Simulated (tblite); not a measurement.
Geometry relaxation of C₄H₁₂O₄Si

C₄H₁₂O₄Si, SMILES CO[Si](OC)(OC)OC, computed with GFN2-xTB geometry optimisation, gas phase (tblite 0.8.0).

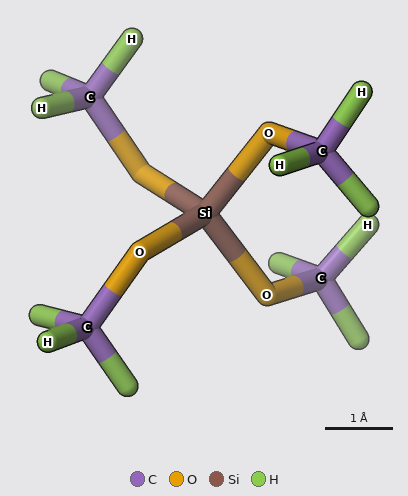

**Figure 1.** The structure as given in the input (stick view, seen at a tilt). Bond lengths as drawn: C–H 1.09 to 1.10 Å, C–O 1.41 to 1.43 Å and O–Si 1.65 to 1.67 Å.

## Results in brief

| quantity | value |
| --- | --- |
| outcome | converged |
| total energy | −893.5730 eV |
| hardware | 1 CPU thread, shared host |
| wall time | 0.63 s |
| peak memory | 0.18 GiB |

## Input
```
{"job": {"xc": "GFN2-xTB", "basis": "xTB", "kind": "relax"}, "charge": 0, "multiplicity": 1}
C      1.407900    -1.302000    -1.829600
O      0.518600    -1.397700    -0.728600
Si     0.008700    -0.003800     0.001600
O      1.285100     0.772200     0.707200
C      1.902600     0.134100     1.833200
O     -1.149000    -0.358800     1.144000
C     -2.258600    -1.139200     0.754700
O     -0.661100     0.999600    -1.146200
C     -1.040700     2.301600    -0.761500
H      2.326200    -0.788100    -1.555500
H      1.654600    -2.314600    -2.153100
H      0.913800    -0.796000    -2.671200
H      2.303600    -0.845300     1.567400
H      2.744000     0.763500     2.146100
H      1.207400     0.051600     2.671800
H     -1.954800    -2.144100     0.453200
H     -2.912700    -1.250900     1.632000
H     -2.839300    -0.659300    -0.034000
H     -1.803600     2.289800     0.035500
H     -0.172900     2.895900    -0.438700
H     -1.488800     2.808400    -1.628800
```

The first line tells a small driver script what to run in tblite; the rest is the geometry in Å.

Run as:
```bash
OMP_NUM_THREADS=1 python <driver script> task.json out
```

## What the program printed
```
step      E/eV     max force
  0    -893.29973    1.191
  1    -893.37962    0.777
  2    -893.43167    0.454
  3    -893.44965    0.331
  4    -893.46385    0.252
  5    -893.47646    0.253
  6    -893.48985    0.251
  7    -893.49945    0.227
  8    -893.50830    0.188
  9    -893.51678    0.195
 10    -893.52396    0.189
 11    -893.52904    0.157
 12    -893.53312    0.146
 13    -893.53781    0.192
 14    -893.54296    0.163
 15    -893.54649    0.139
 16    -893.54834    0.108
 17    -893.54970    0.096
 18    -893.55136    0.103
 19    -893.55360    0.128
 20    -893.55564    0.104
 21    -893.55696    0.064
 22    -893.55780    0.049
 23    -893.55854    0.062
 24    -893.55908    0.044
 25    -893.55930    0.019
 26    -893.55930    0.019
 27    -893.55933    0.016
 28    -893.55939    0.011
 29    -893.55940    0.010
 30    -893.55944    0.011
 31    -893.55946    0.013
 32    -893.55952    0.020
 33    -893.55963    0.032
 34    -893.55986    0.045
 35    -893.56026    0.052
 36    -893.56084    0.063
 37    -893.56149    0.071
 38    -893.56227    0.076
 39    -893.56320    0.076
 40    -893.56408    0.069
 41    -893.56490    0.054
 42    -893.56546    0.043
 43    -893.56592    0.060
 44    -893.56633    0.075
 45    -893.56680    0.051
 46    -893.56725    0.039
 47    -893.56773    0.048
 48    -893.56806    0.047
 49    -893.56851    0.050
 50    -893.56874    0.044
 51    -893.56900    0.057
 52    -893.56925    0.052
 53    -893.56993    0.040
 54    -893.57025    0.041
 55    -893.57078    0.044
 56    -893.57110    0.034
 57    -893.57137    0.031
 58    -893.57151    0.032
 59    -893.57165    0.027
 60    -893.57180    0.023
 61    -893.57188    0.016
 62    -893.57191    0.014
 63    -893.57198    0.015
 64    -893.57202    0.015
 65    -893.57206    0.013
 66    -893.57208    0.010
 67    -893.57210    0.009
 68    -893.57211    0.009
 69    -893.57213    0.009
 70    -893.57213    0.007
 71    -893.57214    0.005
 72    -893.57215    0.005
 73    -893.57215    0.005
 74    -893.57216    0.007
 75    -893.57217    0.008
 76    -893.57219    0.009
 77    -893.57221    0.009
 78    -893.57223    0.012
 79    -893.57226    0.011
 80    -893.57228    0.013
 81    -893.57231    0.014
 82    -893.57236    0.016
 83    -893.57243    0.020
 84    -893.57255    0.020
 85    -893.57266    0.017
 86    -893.57272    0.014
 87    -893.57275    0.013
 88    -893.57278    0.013
 89    -893.57280    0.014
 90    -893.57282    0.013
 91    -893.57284    0.012
 92    -893.57285    0.010
 93    -893.57287    0.010
 94    -893.57290    0.010
 95    -893.57293    0.010
 96    -893.57295    0.008
 97    -893.57295    0.006
 98    -893.57296    0.004
```

## Trajectory as extended XYZ (Å, eV, eV/Å), 12 frames, from step=0 to step=98
```
21
Properties=species:S:1:pos:R:3:forces:R:3 step=0 energy=-893.29973
C     1.4079   -1.3020   -1.8296   -0.3080  -0.3370  -0.3010
O     0.5186   -1.3977   -0.7286   -0.1530   0.8760   0.0060
Si    0.0087   -0.0038    0.0016   -0.3440   0.1450  -0.1320
O     1.2851    0.7722    0.7072   -0.5380  -0.8850   0.5200
C     1.9026    0.1341    1.8332    0.3220   0.6030  -0.1200
O    -1.1490   -0.3588    1.1440    0.7470  -0.1400  -0.9170
C    -2.2586   -1.1392    0.7547   -0.4470  -0.2150   0.6500
O    -0.6611    0.9996   -1.1462    0.5820  -0.2960   0.8650
C    -1.0407    2.3016   -0.7615   -0.3190   0.5610  -0.2020
H     2.3262   -0.7881   -1.5555   -0.0310   0.1570   0.0130
H     1.6546   -2.3146   -2.1531   -0.0400  -0.0790   0.1440
H     0.9138   -0.7960   -2.6712    0.2040   0.0380   0.2860
H     2.3036   -0.8453    1.5674   -0.2280  -0.0100  -0.0420
H     2.7440    0.7635    2.1461   -0.1480   0.0380  -0.1340
H     1.2074    0.0516    2.6718   -0.0190  -0.0880  -0.2290
H    -1.9548   -2.1441    0.4532    0.0760   0.1710  -0.1730
H    -2.9127   -1.2509    1.6320    0.1830   0.1420  -0.0690
H    -2.8393   -0.6593   -0.0340    0.1770  -0.0220  -0.1150
H    -1.8036    2.2898    0.0355    0.3800  -0.1070  -0.1280
H    -0.1729    2.8959   -0.4387   -0.2330  -0.2850   0.0360
H    -1.4888    2.8084   -1.6288    0.1390  -0.2680   0.0430
21
Properties=species:S:1:pos:R:3:forces:R:3 step=8 energy=-893.50830
C     1.3974   -1.3107   -1.8535   -0.0530   0.0080   0.0400
O     0.4745   -1.3417   -0.7889    0.0140   0.1080   0.0010
Si   -0.0020   -0.0001   -0.0032    0.0400   0.0130   0.0080
O     1.2119    0.7450    0.7830   -0.0510  -0.1070  -0.0050
C     1.9092    0.1459    1.8520   -0.0750   0.0290  -0.0210
O    -1.1061   -0.4432    1.1047    0.0090   0.0030  -0.1030
C    -2.2707   -1.1645    0.7718    0.0970   0.0220  -0.0070
O    -0.5814    1.0412   -1.1101   -0.0030   0.0260   0.1360
C    -1.0388    2.3318   -0.7690    0.0700  -0.0720  -0.0200
H     2.3108   -0.7828   -1.5649   -0.0420  -0.0890   0.0090
H     1.6219   -2.3468   -2.1057    0.0220   0.0540  -0.0930
H     0.9483   -0.7827   -2.6945    0.0730  -0.1060  -0.1110
H     2.2858   -0.8430    1.5692    0.0090   0.1490   0.0170
H     2.7346    0.8129    2.1040   -0.0280  -0.0840   0.0660
H     1.2248    0.0283    2.6937    0.1510   0.0130   0.0800
H    -1.9805   -2.1577    0.4282   -0.1580  -0.0590   0.0840
H    -2.8796   -1.2127    1.6741   -0.0340  -0.0930  -0.0620
H    -2.8197   -0.6680   -0.0336    0.0030  -0.0050   0.1030
H    -1.7802    2.2833    0.0354    0.0320   0.0080  -0.1440
H    -0.1912    2.9246   -0.4210   -0.1020   0.1120  -0.0780
H    -1.4778    2.7578   -1.6722    0.0240   0.0710   0.1020
21
Properties=species:S:1:pos:R:3:forces:R:3 step=17 energy=-893.54970
C     1.3974   -1.3250   -1.8881    0.0080   0.0130   0.0240
O     0.4504   -1.3127   -0.8474    0.0370   0.0330  -0.0100
Si   -0.0001    0.0008   -0.0023    0.0090  -0.0050   0.0030
O     1.1761    0.7394    0.8425   -0.0020  -0.0380  -0.0130
C     1.9174    0.1583    1.8870   -0.0190  -0.0280  -0.0020
O    -1.0944   -0.5081    1.0863   -0.0430  -0.0060  -0.0340
C    -2.2857   -1.1944    0.7848    0.0330   0.0130  -0.0270
O    -0.5326    1.0852   -1.0897   -0.0330   0.0310   0.0450
C    -1.0316    2.3654   -0.7826    0.0220  -0.0410   0.0030
H     2.3097   -0.8150   -1.5710    0.0150  -0.0430  -0.0840
H     1.6143   -2.3666   -2.1277   -0.0010   0.0070   0.0290
H     0.9960   -0.8218   -2.7691    0.0160   0.0110   0.0170
H     2.3038   -0.8152    1.5771    0.0450   0.0260   0.0790
H     2.7419    0.8320    2.1232   -0.0070  -0.0110  -0.0210
H     1.2857    0.0249    2.7673    0.0250  -0.0100  -0.0230
H    -2.0607   -2.2080    0.4491   -0.0110   0.0250  -0.0150
H    -2.8854   -1.2342    1.6944    0.0050   0.0290   0.0010
H    -2.8311   -0.6709   -0.0034   -0.0570  -0.0670   0.0390
H    -1.7874    2.2957    0.0020   -0.0060   0.0840  -0.0260
H    -0.2211    3.0111   -0.4410   -0.0280  -0.0040   0.0130
H    -1.4715    2.7759   -1.6918   -0.0080  -0.0190   0.0020
21
Properties=species:S:1:pos:R:3:forces:R:3 step=26 energy=-893.55930
C     1.4085   -1.3304   -1.9040    0.0000  -0.0020   0.0020
O     0.4664   -1.2961   -0.8620   -0.0110  -0.0080   0.0090
Si   -0.0002    0.0003   -0.0020    0.0020   0.0090   0.0000
O     1.1779    0.7170    0.8568   -0.0010   0.0100   0.0000
C     1.9294    0.1555    1.9035   -0.0030   0.0000  -0.0100
O    -1.1080   -0.5198    1.0661    0.0100   0.0060   0.0090
C    -2.3020   -1.2056    0.7862   -0.0010   0.0010   0.0030
O    -0.5378    1.1015   -1.0687    0.0050   0.0010   0.0000
C    -1.0374    2.3843   -0.7847   -0.0030  -0.0020  -0.0020
H     2.3357   -0.8374   -1.6072    0.0120   0.0090  -0.0010
H     1.6080   -2.3784   -2.1292   -0.0090  -0.0110  -0.0120
H     1.0123   -0.8304   -2.7886   -0.0020   0.0050  -0.0050
H     2.3380   -0.8137    1.6114    0.0030  -0.0040   0.0110
H     2.7454    0.8443    2.1264   -0.0170   0.0020   0.0070
H     1.3042    0.0218    2.7877    0.0080   0.0000  -0.0060
H    -2.0850   -2.2206    0.4513    0.0010  -0.0080  -0.0040
H    -2.8845   -1.2363    1.7074    0.0020  -0.0120   0.0110
H    -2.8728   -0.6939    0.0093   -0.0060   0.0020  -0.0090
H    -1.8058    2.3401   -0.0101    0.0060   0.0060  -0.0030
H    -0.2322    3.0373   -0.4442   -0.0080  -0.0090  -0.0020
H    -1.4689    2.7776   -1.7060    0.0140   0.0050   0.0010
21
Properties=species:S:1:pos:R:3:forces:R:3 step=35 energy=-893.56026
C     1.3987   -1.3321   -1.9068    0.0000   0.0030  -0.0180
O     0.4685   -1.2984   -0.8550   -0.0400  -0.0310  -0.0040
Si   -0.0014    0.0004   -0.0013    0.0080   0.0200  -0.0050
O     1.1783    0.7186    0.8529    0.0040   0.0160   0.0170
C     1.9233    0.1618    1.9067   -0.0100   0.0020   0.0110
O    -1.1075   -0.5151    1.0706    0.0250  -0.0090   0.0170
C    -2.2948   -1.2122    0.7922   -0.0070  -0.0130  -0.0060
O    -0.5384    1.0980   -1.0726   -0.0020   0.0160   0.0120
C    -1.0282    2.3856   -0.7910    0.0060   0.0090   0.0040
H     2.3326   -0.8508   -1.6139    0.0410  -0.0090   0.0080
H     1.5808   -2.3788   -2.1502    0.0120  -0.0200   0.0130
H     1.0030   -0.8175   -2.7820   -0.0350   0.0300  -0.0250
H     2.3457   -0.8034    1.6186    0.0220   0.0330  -0.0050
H     2.7238    0.8642    2.1443   -0.0030  -0.0330  -0.0020
H     1.2897    0.0144    2.7824   -0.0120   0.0120   0.0020
H    -2.0722   -2.2200    0.4418    0.0320  -0.0310  -0.0150
H    -2.8693   -1.2661    1.7171   -0.0070   0.0200   0.0120
H    -2.8736   -0.6972    0.0244   -0.0440   0.0140  -0.0030
H    -1.8064    2.3473   -0.0252    0.0040   0.0030  -0.0340
H    -0.2218    3.0292   -0.4355    0.0020  -0.0170  -0.0060
H    -1.4397    2.7892   -1.7177    0.0040  -0.0160   0.0260
21
Properties=species:S:1:pos:R:3:forces:R:3 step=44 energy=-893.56633
C     1.3342   -1.3392   -1.9348   -0.0030   0.0090  -0.0150
O     0.4583   -1.3124   -0.8369   -0.0220  -0.0330   0.0200
Si   -0.0014   -0.0008    0.0032    0.0060   0.0360  -0.0130
O     1.1758    0.7383    0.8436    0.0210  -0.0040   0.0210
C     1.8816    0.2062    1.9367   -0.0040   0.0020   0.0280
O    -1.0964   -0.5079    1.0904    0.0140   0.0140   0.0150
C    -2.2522   -1.2597    0.8212   -0.0040  -0.0110  -0.0050
O    -0.5366    1.0807   -1.0853   -0.0190   0.0270   0.0010
C    -0.9653    2.3947   -0.8248    0.0090   0.0150   0.0080
H     2.3159   -0.9533   -1.6566    0.0320   0.0130   0.0160
H     1.4278   -2.3749   -2.2594   -0.0180  -0.0350   0.0030
H     0.9352   -0.7306   -2.7444    0.0000   0.0220  -0.0720
H     2.4043   -0.7105    1.6542   -0.0100   0.0180  -0.0080
H     2.6045    0.9564    2.2579    0.0040   0.0120  -0.0090
H     1.1955   -0.0190    2.7534    0.0030  -0.0100   0.0220
H    -1.9809   -2.2176    0.3799   -0.0160  -0.0550  -0.0210
H    -2.7708   -1.4200    1.7657    0.0040   0.0010   0.0400
H    -2.9070   -0.7263    0.1305   -0.0220   0.0110  -0.0210
H    -1.8133    2.3969   -0.1357    0.0220  -0.0070  -0.0190
H    -0.1537    2.9753   -0.3848   -0.0090   0.0090   0.0040
H    -1.2645    2.8405   -1.7746    0.0100  -0.0350   0.0040
21
Properties=species:S:1:pos:R:3:forces:R:3 step=53 energy=-893.56993
C     1.2880   -1.3419   -1.9637    0.0080  -0.0090  -0.0110
O     0.4476   -1.3100   -0.8385   -0.0170  -0.0320  -0.0010
Si    0.0000    0.0015    0.0069   -0.0080   0.0140  -0.0150
O     1.1682    0.7496    0.8511    0.0010  -0.0090   0.0260
C     1.8524    0.2389    1.9673    0.0240  -0.0010   0.0250
O    -1.0908   -0.5110    1.0946    0.0150  -0.0210   0.0230
C    -2.2251   -1.3002    0.8408   -0.0180  -0.0060   0.0040
O    -0.5287    1.0774   -1.0878    0.0040   0.0330  -0.0220
C    -0.9171    2.4061   -0.8479   -0.0120   0.0260   0.0010
H     2.2978   -1.0265   -1.6925    0.0070  -0.0110  -0.0300
H     1.3060   -2.3699   -2.3266    0.0170   0.0000  -0.0050
H     0.9081   -0.6803   -2.7429    0.0070  -0.0020   0.0020
H     2.4420   -0.6376    1.6880   -0.0090   0.0130   0.0120
H     2.5147    1.0248    2.3316    0.0020   0.0000   0.0040
H     1.1483   -0.0454    2.7505    0.0120   0.0060  -0.0120
H    -1.9429   -2.2269    0.3399    0.0010   0.0060   0.0040
H    -2.6868   -1.5246    1.8027   -0.0150   0.0000  -0.0050
H    -2.9314   -0.7583    0.2081   -0.0170  -0.0200   0.0100
H    -1.8088    2.4357   -0.2172    0.0130   0.0150  -0.0160
H    -0.1156    2.9537   -0.3499   -0.0160  -0.0010  -0.0160
H    -1.1350    2.8619   -1.8149    0.0030   0.0000   0.0220
21
Properties=species:S:1:pos:R:3:forces:R:3 step=62 energy=-893.57191
C     1.2575   -1.3487   -1.9896    0.0060  -0.0020  -0.0030
O     0.4400   -1.3081   -0.8472    0.0060   0.0000  -0.0010
Si   -0.0018    0.0017    0.0066    0.0020   0.0000  -0.0010
O     1.1571    0.7504    0.8643    0.0030  -0.0050   0.0020
C     1.8343    0.2625    1.9950    0.0070  -0.0020   0.0020
O    -1.0864   -0.5239    1.0961   -0.0040   0.0000  -0.0080
C    -2.2101   -1.3338    0.8587   -0.0070   0.0000  -0.0050
O    -0.5159    1.0852   -1.0893   -0.0030   0.0050   0.0070
C    -0.8833    2.4231   -0.8665   -0.0050   0.0050   0.0060
H     2.2863   -1.0863   -1.7336    0.0020   0.0000   0.0000
H     1.2261   -2.3674   -2.3776   -0.0020   0.0010  -0.0010
H     0.8951   -0.6522   -2.7462   -0.0070  -0.0050   0.0050
H     2.4714   -0.5821    1.7240    0.0010  -0.0020   0.0030
H     2.4499    1.0748    2.3827   -0.0040   0.0000   0.0010
H     1.1258   -0.0624    2.7577   -0.0040   0.0100  -0.0090
H    -1.9239   -2.2362    0.3179   -0.0010  -0.0020   0.0050
H    -2.6339   -1.6005    1.8276    0.0120   0.0040  -0.0010
H    -2.9540   -0.7913    0.2713   -0.0070  -0.0050  -0.0040
H    -1.8033    2.4736   -0.2803   -0.0010   0.0080   0.0030
H    -0.0947    2.9526   -0.3311    0.0000   0.0000  -0.0030
H    -1.0452    2.8859   -1.8408    0.0050  -0.0100   0.0040
21
Properties=species:S:1:pos:R:3:forces:R:3 step=71 energy=-893.57214
C     1.2552   -1.3501   -1.9928    0.0010  -0.0010  -0.0030
O     0.4429   -1.3085   -0.8468    0.0000   0.0030  -0.0040
Si   -0.0010    0.0013    0.0059    0.0000   0.0000   0.0010
O     1.1590    0.7481    0.8633    0.0020   0.0010  -0.0010
C     1.8327    0.2649    1.9979   -0.0010   0.0020   0.0020
O    -1.0882   -0.5240    1.0926   -0.0020  -0.0010   0.0000
C    -2.2096   -1.3383    0.8594   -0.0010  -0.0020   0.0010
O    -0.5166    1.0872   -1.0867    0.0000   0.0000   0.0000
C    -0.8799    2.4266   -0.8665    0.0010   0.0000  -0.0010
H     2.2865   -1.0929   -1.7413   -0.0030   0.0030   0.0010
H     1.2176   -2.3676   -2.3835   -0.0020  -0.0010   0.0010
H     0.8910   -0.6506   -2.7457   -0.0010  -0.0010   0.0000
H     2.4755   -0.5773    1.7322   -0.0040   0.0000   0.0010
H     2.4421    1.0810    2.3876   -0.0010  -0.0010   0.0020
H     1.1207   -0.0610    2.7566   -0.0010   0.0030  -0.0010
H    -1.9227   -2.2395    0.3168    0.0020   0.0010   0.0030
H    -2.6254   -1.6075    1.8310    0.0010   0.0000  -0.0020
H    -2.9599   -0.7991    0.2768    0.0030  -0.0030   0.0000
H    -1.8027    2.4830   -0.2850    0.0040  -0.0020   0.0010
H    -0.0916    2.9544   -0.3291    0.0020  -0.0030  -0.0010
H    -1.0346    2.8870   -1.8431    0.0000   0.0020   0.0020
21
Properties=species:S:1:pos:R:3:forces:R:3 step=80 energy=-893.57228
C     1.2468   -1.3504   -1.9995   -0.0020  -0.0060  -0.0020
O     0.4415   -1.3076   -0.8486   -0.0040   0.0000  -0.0040
Si   -0.0012    0.0021    0.0044    0.0010  -0.0030  -0.0010
O     1.1616    0.7482    0.8594   -0.0070  -0.0010   0.0020
C     1.8252    0.2713    2.0028   -0.0060   0.0030   0.0010
O    -1.0881   -0.5229    1.0921    0.0020  -0.0030  -0.0030
C    -2.2035   -1.3468    0.8627    0.0020   0.0000   0.0000
O    -0.5171    1.0871   -1.0892    0.0040   0.0010   0.0050
C    -0.8695    2.4292   -0.8678    0.0010   0.0010   0.0010
H     2.2810   -1.0996   -1.7533   -0.0040   0.0030   0.0010
H     1.2003   -2.3669   -2.3909    0.0060  -0.0090  -0.0070
H     0.8824   -0.6482   -2.7497   -0.0040   0.0030   0.0050
H     2.4745   -0.5688    1.7468   -0.0070   0.0010  -0.0010
H     2.4266    1.0907    2.3978    0.0030   0.0050  -0.0050
H     1.1060   -0.0544    2.7545   -0.0030  -0.0050   0.0030
H    -1.9115   -2.2448    0.3177    0.0050   0.0020  -0.0030
H    -2.6134   -1.6221    1.8351    0.0050   0.0060   0.0050
H    -2.9613   -0.8131    0.2848    0.0040  -0.0010  -0.0040
H    -1.7942    2.4913   -0.2900    0.0030   0.0040   0.0060
H    -0.0783    2.9481   -0.3264   -0.0010   0.0030   0.0040
H    -1.0166    2.8945   -1.8430    0.0000  -0.0040  -0.0050
21
Properties=species:S:1:pos:R:3:forces:R:3 step=89 energy=-893.57280
C     1.2271   -1.3553   -2.0191   -0.0050   0.0010   0.0060
O     0.4331   -1.3112   -0.8602   -0.0040   0.0070   0.0030
Si   -0.0014    0.0001   -0.0050    0.0010   0.0030   0.0000
O     1.1619    0.7454    0.8496    0.0000  -0.0030  -0.0020
C     1.7993    0.2870    2.0150   -0.0020   0.0030  -0.0020
O    -1.0849   -0.5208    1.0877    0.0060  -0.0050  -0.0050
C    -2.1850   -1.3673    0.8687    0.0010   0.0020  -0.0010
O    -0.5154    1.0912   -1.0938    0.0030   0.0000   0.0050
C    -0.8428    2.4386   -0.8633    0.0000  -0.0030   0.0010
H     2.2627   -1.1007   -1.7835   -0.0010   0.0020  -0.0010
H     1.1800   -2.3728   -2.4082    0.0010  -0.0030  -0.0020
H     0.8523   -0.6550   -2.7658    0.0010   0.0010  -0.0050
H     2.4509   -0.5595    1.7881    0.0000  -0.0010  -0.0040
H     2.3944    1.1126    2.4060    0.0100   0.0030   0.0090
H     1.0635   -0.0236    2.7570   -0.0040   0.0010   0.0030
H    -1.8759   -2.2643    0.3320   -0.0020  -0.0060  -0.0010
H    -2.5873   -1.6393    1.8450   -0.0030  -0.0010   0.0030
H    -2.9526   -0.8533    0.2862   -0.0030  -0.0020  -0.0020
H    -1.7617    2.5141   -0.2780   -0.0020   0.0010   0.0000
H    -0.0391    2.9402   -0.3238    0.0030   0.0030  -0.0020
H    -0.9882    2.9110   -1.8352    0.0000  -0.0020  -0.0030
21
Properties=species:S:1:pos:R:3:forces:R:3 step=98 energy=-893.57296
C     1.2318   -1.3554   -2.0194   -0.0010   0.0020   0.0010
O     0.4315   -1.3098   -0.8652   -0.0010   0.0010   0.0000
Si   -0.0008    0.0001   -0.0073    0.0000   0.0000   0.0000
O     1.1648    0.7428    0.8467   -0.0020  -0.0010   0.0030
C     1.7999    0.2845    2.0134    0.0000   0.0000   0.0000
O    -1.0839   -0.5239    1.0844    0.0010   0.0010  -0.0020
C    -2.1873   -1.3662    0.8654    0.0010   0.0020   0.0000
O    -0.5146    1.0949   -1.0926   -0.0030  -0.0020   0.0020
C    -0.8461    2.4403   -0.8569    0.0010  -0.0020  -0.0010
H     2.2619   -1.0807   -1.7827    0.0010   0.0010  -0.0010
H     1.2032   -2.3783   -2.3963   -0.0010   0.0000   0.0000
H     0.8496   -0.6706   -2.7768   -0.0020   0.0010  -0.0020
H     2.4348   -0.5759    1.7912    0.0000  -0.0020   0.0010
H     2.4122    1.1024    2.3943    0.0030   0.0010   0.0020
H     1.0618   -0.0054    2.7617    0.0000  -0.0010   0.0010
H    -1.8783   -2.2745    0.3474    0.0000   0.0020   0.0000
H    -2.6031   -1.6194    1.8413    0.0000  -0.0010  -0.0010
H    -2.9447   -0.8573    0.2654    0.0010  -0.0020  -0.0010
H    -1.7538    2.5110   -0.2536    0.0020   0.0020  -0.0020
H    -0.0348    2.9477   -0.3342   -0.0010   0.0000   0.0000
H    -1.0132    2.9105   -1.8265   -0.0010  -0.0020  -0.0010
```

Hardware used: one thread of Arm Neoverse V2. The machine was shared with other jobs.
